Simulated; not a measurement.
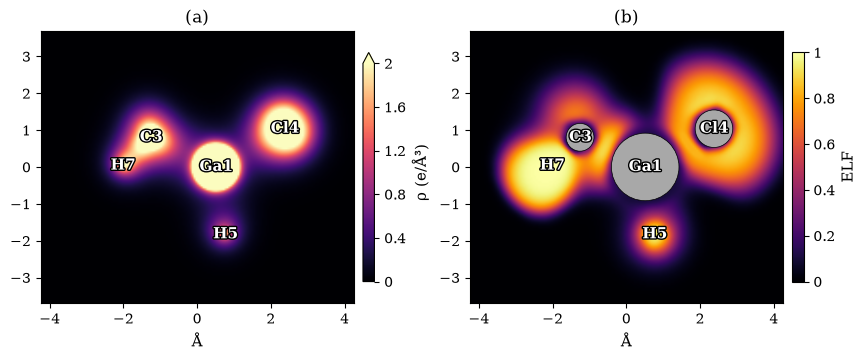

CH$_{5}$ClFGa. (a) electron density; (b) electron localisation function on the plane of atoms C3, Ga1 and H5. Grey discs cover the atomic cores in the ELF map.

A transition-state structure; geometry: PBE0-D4/def2-TZVP.

Level of theory: RKS PBE0-D4/def2-TZVPP.

```xyz
9

Ga   -0.4645    0.2424   -0.3330
F     0.2092    2.0826    0.0647
C     0.3410   -1.1239    0.7856
Cl   -2.5320    0.3984   -0.8543
H     0.5046    1.6646   -0.9962
H     0.4753    0.8908   -1.6826
H     1.4178   -0.9695    0.8566
H    -0.0946   -1.0713    1.7849
H     0.1430   -2.1142    0.3741
```

What does the map show?

The section cuts through Ga, C, Cl and H sites.
C–Ga (1.94 Å): the density is about 0.82 e/Å³ at the midpoint; the ELF peaks at about 0.90 in the valence shell of C, 0.7 Å from its nucleus, and is about 0.55 at the midpoint.
Ga–Cl (2.14 Å): ρ is about 0.73 e/Å³ halfway; the ELF peaks at about 0.80 in the valence shell of Cl, 0.9 Å from its nucleus, and is about 0.55 at the midpoint.
C–H (1.09 Å): the density is about 2 e/Å³ at the midpoint; the ELF climbs to about 1 towards the hydrogen, as it does in any bond to H; a covalent bond by its length.
The ELF also peaks beside Cl4, away from the bonds: lone-pair regions.

Time and hardware: the PBE0-D4/def2-TZVPP run behind this (9 atoms in its input) needed 2.3 s of wall time on 4 threads of Arm Neoverse V2. Command: `dft run in.yaml --threads 4 --pin off --events-out ev --progress --plain --max-ram 9574MiB`. The host was shared, and the program was a development build.
